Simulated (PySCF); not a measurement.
# Run report: C₆H₁₀O₂S₄Zn, NMR shielding calculation

System: C₆H₁₀O₂S₄Zn.
Method: GIAO PBE0/pcSseg-1 NMR shielding, non-relativistic, gas phase (PySCF 2.14.0).

The geometry comes from this level: PBE0-D3(BJ)/def2-SVP. Figures and captions count atoms from 1; the log counts them from 0 in places.

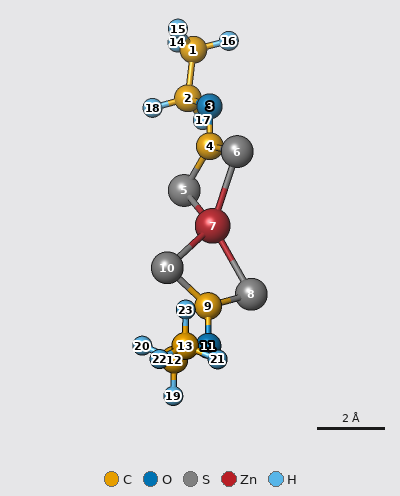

Fig. 1: The structure (ball-and-stick view, seen at an oblique angle; atoms are numbered from 1 in the order of the input). Sticks mark near contacts.

**The input**
```
{"job": {"kind": "nmr", "xc": "PBE0", "basis": "pcSseg-1", "pop": false}, "charge": 0, "multiplicity": 1}
C     -6.154268     0.415426     0.858741
C     -4.821147    -0.255905     0.664853
O     -3.838530     0.768187     0.479091
C     -2.581165     0.458908     0.287065
S     -2.036660    -1.160538     0.259486
S     -1.512482     1.772098     0.066298
Zn     0.036806    -0.006868    -0.094324
S      1.695094    -0.495117    -1.709841
C      2.651849    -0.612432    -0.301538
S      1.986007    -0.353752     1.254071
O      3.910795    -0.917063    -0.489271
C      4.823971    -1.030045     0.610575
C      5.414091     0.310073     0.977846
H     -6.936831    -0.345742     0.989481
H     -6.144289     1.059901     1.749467
H     -6.412697     1.032872    -0.013505
H     -4.808204    -0.914706    -0.218831
H     -4.528356    -0.865491     1.535360
H      5.592722    -1.726878     0.250185
H      4.295136    -1.489648     1.460623
H      5.913894     0.769103     0.112771
H      6.157274     0.176756     1.778072
H      4.635408     0.993490     1.345354
```

The first line tells a small driver script what to run in PySCF; the rest is the geometry in Å.

**The program's output**
```
coarse grid: 98864 points
cycle   1  E = -3755.6211271323  dE =  1.569e+00  |g| = 1.216e+00  |ddm| = 4.746e+00
cycle   2  E = -3755.2756498065  dE =  3.455e-01  |g| = 2.118e+00  |ddm| = 1.743e+00
cycle   3  E = -3755.8224429218  dE = -5.468e-01  |g| = 1.188e-01  |ddm| = 1.097e+00
cycle   4  E = -3755.8248091737  dE = -2.366e-03  |g| = 6.025e-02  |ddm| = 1.625e-01
cycle   5  E = -3755.8255321058  dE = -7.229e-04  |g| = 1.964e-02  |ddm| = 6.283e-02
cycle   6  E = -3755.8256091073  dE = -7.700e-05  |g| = 7.219e-03  |ddm| = 2.371e-02
cycle   7  E = -3755.8256210941  dE = -1.199e-05  |g| = 1.723e-03  |ddm| = 7.567e-03
cycle   8  E = -3755.8256217003  dE = -6.063e-07  |g| = 4.199e-04  |ddm| = 1.834e-03
final grid: 203408 points
cycle   9  E = -3755.8257347166  dE = -1.085e-08  |g| = 7.193e-04  |ddm| = 1.800e-03
cycle  10  E = -3755.8257344903  dE =  2.263e-07  |g| = 1.282e-03  |ddm| = 2.078e-03
cycle  11  E = -3755.8257348318  dE = -3.415e-07  |g| = 6.060e-05  |ddm| = 1.269e-03
cycle  12  E = -3755.8257348325  dE = -6.403e-10  |g| = 1.362e-05  |ddm| = 6.520e-05
```

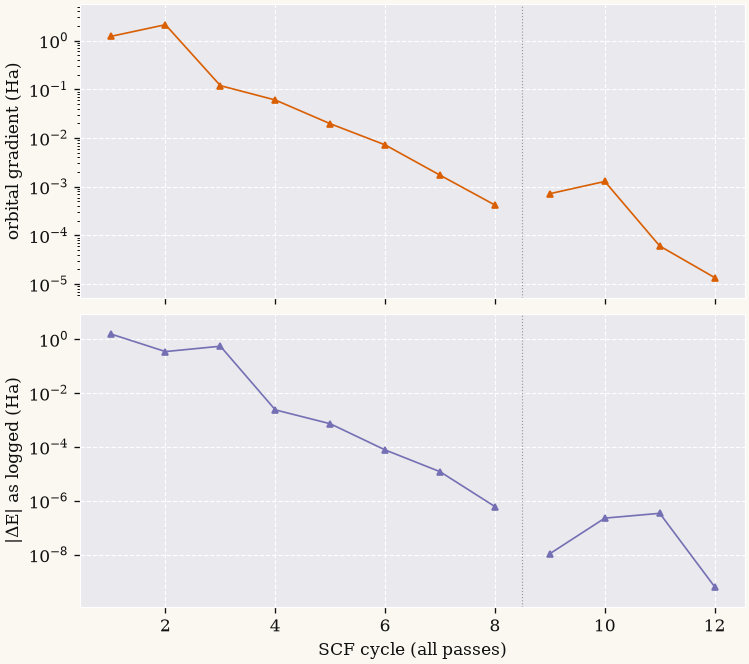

Fig. 2: Convergence of the self-consistent field: orbital gradient and size of the energy change against the SCF cycle. The dotted line marks the change from a coarse to the final integration grid. The first 8 cycles use a coarse grid, the final grid takes over at cycle 9, and the field converges after 12 cycles in all.

```
converged SCF energy = -3755.8257348325

GIAO shielding tensors (ppm)
atom      isotropic    diamagn.    paramagn.     s11        s22        s33       span
  0 C      169.152     241.486     -72.333    155.143    168.658    183.655     28.512
  1 C      112.044     247.479    -135.435     79.935     98.628    157.571     77.636
  2 O       39.283     399.366    -360.083   -175.521     87.061    206.308    381.830
  3 C      -57.772     268.527    -326.300   -191.742    -60.870     79.295    271.037
  4 S      244.989    1062.564    -817.575    -59.611    251.031    543.548    603.159
  5 S      248.945    1060.363    -811.418    -79.541    160.144    666.233    745.774
  6 Zn    1650.374    2524.244    -873.870   1597.630   1604.816   1748.675    151.045
  7 S      237.246    1060.164    -822.918    -88.907    156.674    643.971    732.878
  8 C      -58.160     268.780    -326.940   -194.461    -59.349     79.329    273.790
  9 S      262.256    1062.435    -800.180    -71.041    268.505    589.303    660.344
 10 O       37.926     398.294    -360.368   -174.752     46.801    241.729    416.480
 11 C      111.957     245.736    -133.778     75.221     96.530    164.121     88.900
 12 C      170.387     245.646     -75.259    151.877    175.447    183.836     31.959
 13 H       30.147      21.320       8.826     25.845     27.432     37.163     11.317
 14 H       29.655      25.619       4.035     25.592     27.964     35.409      9.817
 15 H       29.652      25.475       4.177     25.567     27.964     35.423      9.856
 16 H       27.299      31.682      -4.384     22.294     28.750     30.851      8.557
 17 H       27.278      31.872      -4.594     22.274     28.796     30.763      8.489
 18 H       27.027      26.345       0.682     22.312     26.666     32.103      9.791
 19 H       26.672      31.345      -4.673     22.622     27.687     29.706      7.084
 20 H       29.992      26.237       3.755     26.207     27.711     36.058      9.851
 21 H       30.415      23.350       7.065     26.457     26.900     37.889     11.431
 22 H       29.247      30.742      -1.494     23.592     31.004     33.146      9.554
```

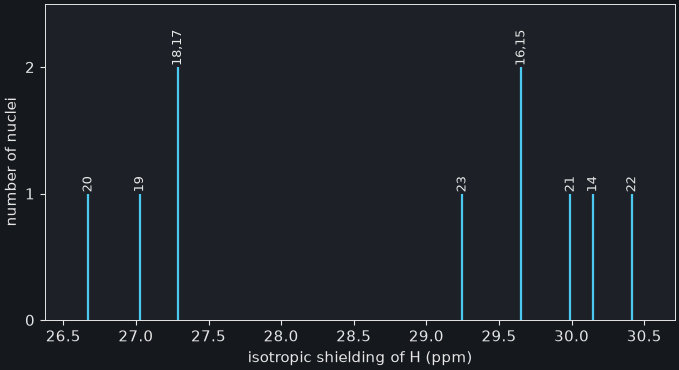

Fig. 3: Isotropic shieldings of the hydrogen nuclei in this fixed geometry, labelled by atom number; shielding grows to the right, so chemical shift grows to the left. The least shielded is H20 (26.7 ppm), the most shielded H22 (30.4 ppm).

**Summary**

- outcome: converged
- total energy: −3755.825735 hartree
- HOMO: −6.97 eV
- LUMO: −1.52 eV
- dipole moment: 2.21 D
- isotropic shielding, C: −58.2 to 170.4 ppm
- isotropic shielding, O: 37.9 to 39.3 ppm
- isotropic shielding, S: 237.2 to 262.3 ppm
- isotropic shielding, Zn: 1650.4 ppm
- isotropic shielding, H: 26.7 to 30.4 ppm
- hardware: 8 threads of Intel Xeon (Granite Rapids), 32 GiB of memory available, shared host
- wall time: 74 s (CPU time 2.9 min)
- peak memory: 5.5 GiB
